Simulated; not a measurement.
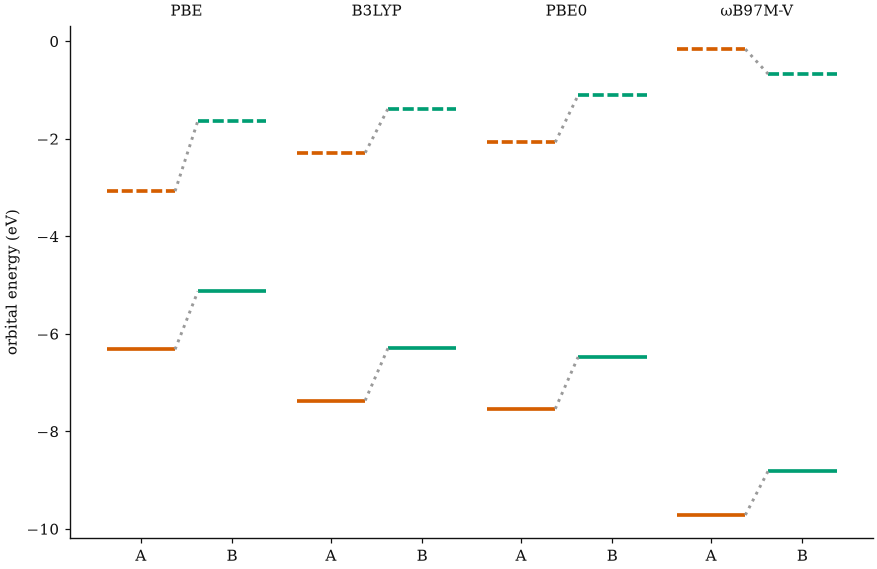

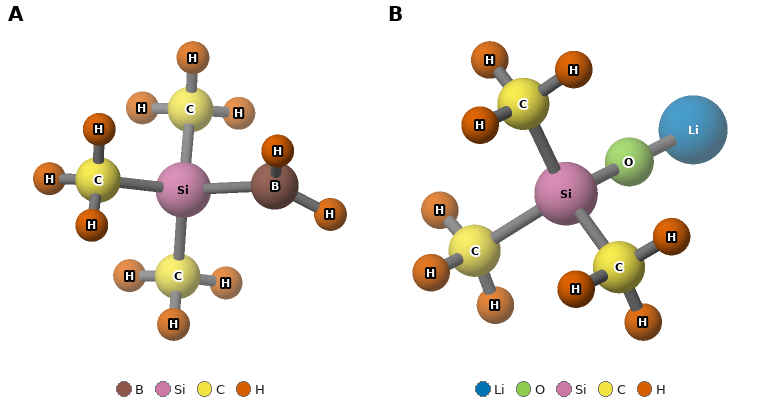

One change: A, C₃H₁₁BSi (SMILES B[Si](C)(C)C), becomes B, C₃H₉LiOSi (SMILES [Li][O][Si](C)(C)C). BH₂ on Si is replaced by LiO (bound through O). HOMO (solid) and LUMO (dashed) computed in def2-TZVPP at PBE0-D4/def2-TZVP geometries, both minima by their frequencies, gas phase.

**What does the change do to HOMO and LUMO?**

PBE: the HOMO rises by 1.19 eV, the LUMO rises by 1.44 eV, and the separation goes from 3.24 to 3.50 eV. B3LYP: the HOMO rises by 1.07 eV, the LUMO rises by 0.90 eV, and the separation goes from 5.08 to 4.91 eV. PBE0: the HOMO rises by 1.06 eV, the LUMO rises by 0.96 eV, and the separation goes from 5.47 to 5.37 eV. ωB97M-V: the HOMO rises by 0.90 eV, the LUMO falls by 0.51 eV, and the separation goes from 9.55 to 8.14 eV.

**Do the functionals agree on the effect?**

Not on every direction; the HOMO shift lies between 0.90 and 1.19 eV and the LUMO shift between −0.51 and 1.44 eV, while the separations themselves differ by up to 6.3 eV between functionals.
